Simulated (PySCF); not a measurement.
# One shape, several levels: SiHClF (SMILES F[SiH]Cl)

Wanted: a comparison of 6 runs (U-wB97X-V/STO-3G, UB2PLYP/STO-3G, UB3LYP/STO-3G, UM06-2X/STO-3G, UCISD/STO-3G, FCI/STO-3G) of SiHClF. Input form: a Python script.

Program for the calculation: PySCF 2.14.0.

8 further runs of the same task are left out: 3 that didn't finish, 5 set aside as unsound or not needed.

### Step 1. Starting point

SiHClF: 4 atoms, total charge 0, spin state doublet. SMILES: `F[SiH]Cl`. The Si2–Cl3 distance was set to 4.421 Å, away from the relaxed value. At this shape a bond of the SMILES string is far longer than usual.

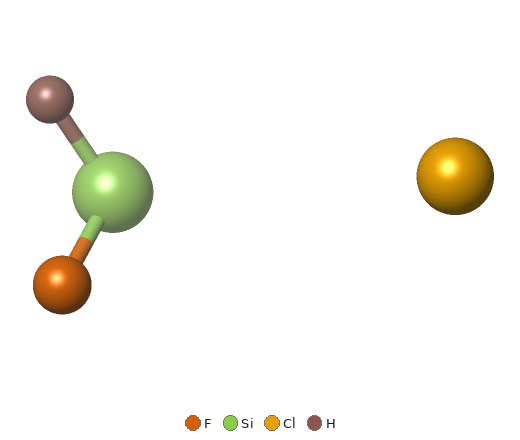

Viewed from a chosen angle; fluorine orange, silicon green, chlorine amber, hydrogen brown.

### Step 2. A single-point energy at U-wB97X-V/STO-3G (run 1)

Input file input.py:

```python
from pyscf import gto, dft

mol = gto.Mole()
mol.atom = 'F -3.317930 0.045799 0.555018; Si -2.529870 0.164899 -0.854922; Cl 1.732630 -0.546640 0.075470; H -2.859770 1.500269 -1.298012'
mol.spin = 1
mol.max_memory = 1860
mol.basis = 'sto-3g'
mol.verbose = 3
mol.build()

calc0 = dft.UKS(mol)
calc0.xc = 'wb97x-v'
calc0.nlcgrids.level = 1
calc0.conv_tol = 1e-10
calc0.grids.level = 5
calc0.kernel()
if not calc0.converged:
    calc0 = calc0.newton().run(calc0.mo_coeff, calc0.mo_occ)

e_tot = calc0.e_tot
print('Final energy', e_tot)
```

Launch:

```sh
$ OMP_NUM_THREADS=1 python input.py
```

The log of the run:

```text
WARN: HOMO -0.0146261347452797 >= LUMO -0.0146168657752416

WARN: HOMO -0.000691079847061127 >= LUMO -0.00115907430950741

SCF not converged.
SCF energy = -840.072506928043 after 50 cycles  <S^2> = 0.7501995  2S+1 = 2.0001995

WARN: NLC contribution in gen_response is NOT included

WARN: NLC contribution in gen_response is NOT included

WARN: NLC contribution in gen_response is NOT included

WARN: NLC contribution in gen_response is NOT included

converged SCF energy = -840.072507145739  <S^2> = 0.75020143  2S+1 = 2.0002014
Final energy -840.0725071457387
```

Wall time 87 s (1 thread of Arm Neoverse V2, shared host); peak memory 0.4 GiB.

### Step 3. A single-point energy at UB2PLYP/STO-3G (run 2)

Input file calc.py:

```python
from pyscf import gto, dft, mp

molecule = gto.M(
    atom='''
F     -6.269979     0.086548     1.048832
Si    -4.780761     0.311614    -1.615568
Cl     3.274196    -1.033000     0.142618
H     -5.404182     2.835098    -2.452887
''',
    spin=1,
    max_memory=1860,
    basis='sto-3g',
    unit='bohr',
    charge=0,
    verbose=3,
)

myscf = dft.UKS(molecule)
myscf.xc = '0.53*HF + 0.47*B88, 0.73*LYP'
myscf.conv_tol = 1e-10
myscf.grids.level = 5
myscf.kernel()
if not myscf.converged:
    myscf = myscf.newton().run(myscf.mo_coeff, myscf.mo_occ)

pt = mp.MP2(myscf, frozen=11).run()
energy = myscf.e_tot + 0.27 * pt.e_corr
print('PT2 part  %.8f' % (0.27 * pt.e_corr))
print(f'total energy: {energy:.8f} hartree')
```

Launch:

```sh
$ OMP_NUM_THREADS=1 python calc.py
```

The log of the run:

```text
WARN: HOMO 0.0265136810443577 >= LUMO 0.0265209767875102

WARN: HOMO 0.0356410418379354 >= LUMO 0.035288153951656

SCF not converged.
SCF energy = -839.763008740502 after 50 cycles  <S^2> = 0.75000081  2S+1 = 2.0000008
converged SCF energy = -839.76301284155  <S^2> = 0.75000031  2S+1 = 2.0000003
E(UMP2) = -839.84543145999  E_corr = -0.0824186184397748
E(SCS-UMP2) = -839.849567313715  E_corr = -0.0865544721652299
PT2 part  -0.02225303
total energy: -839.78526587 hartree
```

Wall time 24 s (1 thread of Arm Neoverse V2, shared host); peak memory 0.4 GiB.

Runs 3 to 5 aren't shown in full; the table further down has their settings and results.

### Step 4. A single-point energy at FCI/STO-3G (run 6)

Input file calc.py:

```python
from pyscf import gto, mcscf

mol = gto.M(
    atom='''
F       -3.317930       0.045799       0.555018
Si      -2.529870       0.164899      -0.854922
Cl       1.732630      -0.546640       0.075470
H       -2.859770       1.500269      -1.298012
''',
    verbose=4,
    basis='sto-3g',
    spin=1,
    max_memory=1860,
)

mf = mol.ROHF()
mf.conv_tol = 1e-10
mf.kernel()
if not mf.converged:
    mf = mf.newton().run(mf.mo_coeff, mf.mo_occ)

cas = mcscf.CASCI(mf, mf.mo_coeff.shape[-1] - 11, (mol.nelec[0] - 11, mol.nelec[1] - 11))  # full CI above the frozen core
cas.fix_spin_(ss=0.75)
cas.kernel()
energy = cas.e_tot
print('E = %.10f Eh' % energy)
```

Launch:

```sh
$ OMP_NUM_THREADS=1 python calc.py
```

The log of the run:

```text
PySCF version 2.14.0

[... 77 lines left out ...]
SCF not converged.
SCF energy = -838.555394635493
[... 46 lines left out ...]
converged SCF energy = -838.708566700193
[... 1 line left out ...]
******** <class 'pyscf.mcscf.casci.CASCI'> ********
CAS (10e+9e, 13o), ncore = 11, nvir = 0
natorb = False
canonicalization = True
sorting_mo_energy = False
******** <class 'pyscf.fci.addons.SpinPenaltyFCISolver'> ********
max. cycles = 200
conv_tol = 1e-08
davidson only = True
linear dependence = 1e-12
level shift = 0.001
max iter space = 12
nroots = 1
pspace_size = 400
spin = None
Density matrix diagonal elements [1.99732971 1.99998769 1.98153183 1.98856326 1.98877698 1.99985941
 1.96205849 1.9757682  1.95022674 1.01101712 0.07109115 0.0421111
 0.03167832]
CASCI converged
CASCI E = -838.781449414208  E(CI) = -63.3807760926334  S^2 = 0.7500000
E = -838.7814494142 Eh
```

Wall time 9.9 s (1 thread of Arm Neoverse V2, shared host); peak memory 0.16 GiB.

### Step 5. Overview of the runs

| run | level | nlc grid | frozen core orbitals | energy (Eh) | dipole moment (D) of the reference | HOMO energy (eV) | LUMO energy (eV) | wall time |
| --- | --- | --- | --- | --- | --- | --- | --- | --- |
| 1 | U-wB97X-V/STO-3G | 1 | – | -840.072507 | 0.88 | -5.32 | -1.71 | 87 s |
| 2 | UB2PLYP/STO-3G | – | 11 | -839.785266 | 0.27 | -4.01 | -2.18 | 24 s |
| 3 | UB3LYP/STO-3G | – | – | -840.191973 | 4.68 | -3.81 | -3.02 | 31 s |
| 4 | UM06-2X/STO-3G | – | – | -840.213673 | 0.15 | -4.09 | -3.01 | 47 s |
| 5 | UCISD/STO-3G | – | 11 | -838.774946 | 0.60 | -6.01 | 1.61 | 0.84 s |
| 6 | FCI/STO-3G | – | 11 | -838.781449 | 0.60 | – | – | 9.9 s |

### Step 6. What came out

| quantity | value |
| --- | --- |
| run 6: total energy | -838.78145 Eh |
| run 6: dipole moment (Hartree–Fock density) | 0.60 D |
| run 6: correlation energy (11 core orbitals frozen) | -72.9 mEh |

What this shows: Against full CI in this basis: UCISD +6.5 mEh. Over runs 1, 2, 3, 4 the dipole moment (its size) runs from 0.15 D (UM06-2X/STO-3G) to 4.68 D (UB3LYP/STO-3G). Totals of different functionals can't be ranked against each other. In runs 1, 2, 3, 4, 5, 6 the basis is minimal, so the values are rough. All runs together took 3.3 min, the longest 87 s.
